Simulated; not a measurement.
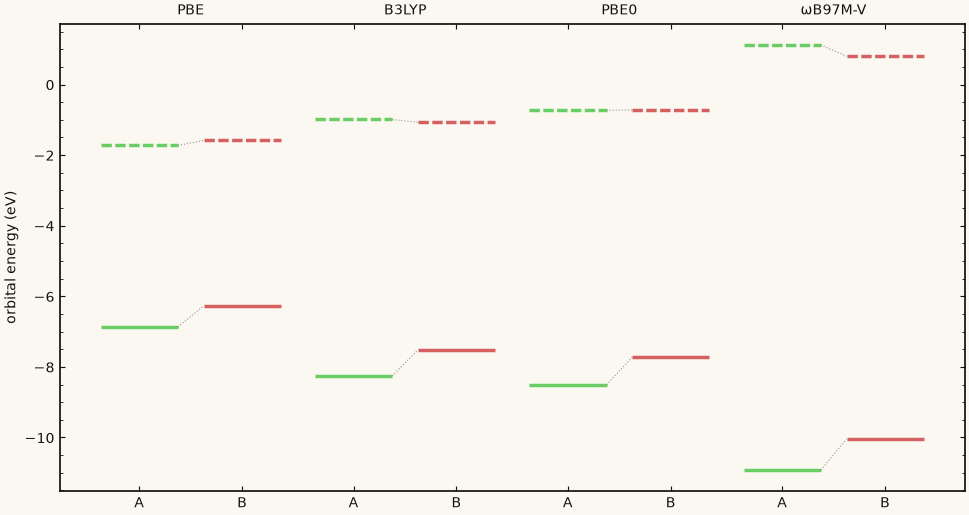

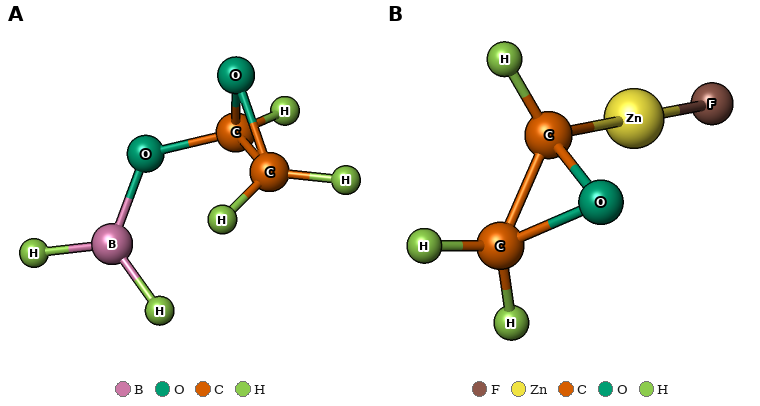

One change: A, C₂H₅BO₂ (SMILES BO[C@@H]1CO1), becomes B, C₂H₃FOZn (SMILES [F][Zn][C@H]1CO1). BH₂O (bound through O) on C is replaced by ZnF (bound through Zn). HOMO (solid) and LUMO (dashed) computed in def2-TZVPP at PBE0-D4/def2-TZVP geometries, both minima by their frequencies, gas phase. Empty levels above zero depend strongly on the basis.

### What does the change do to HOMO and LUMO?

PBE: the HOMO rises by 0.60 eV, the LUMO rises by 0.14 eV, and the separation goes from 5.14 to 4.69 eV. B3LYP: the HOMO rises by 0.73 eV, the LUMO falls by 0.08 eV, and the separation goes from 7.26 to 6.45 eV. PBE0: the HOMO rises by 0.78 eV, the LUMO hardly moves, and the separation goes from 7.77 to 7.00 eV. ωB97M-V: the HOMO rises by 0.87 eV, the LUMO falls by 0.32 eV, and the separation goes from 12.04 to 10.85 eV.

### Do the functionals agree on the effect?

Not on every direction; the HOMO shift lies between 0.60 and 0.87 eV and the LUMO shift between −0.32 and 0.14 eV, while the separations themselves differ by up to 6.9 eV between functionals.

Note: one conformer of each flexible molecule.
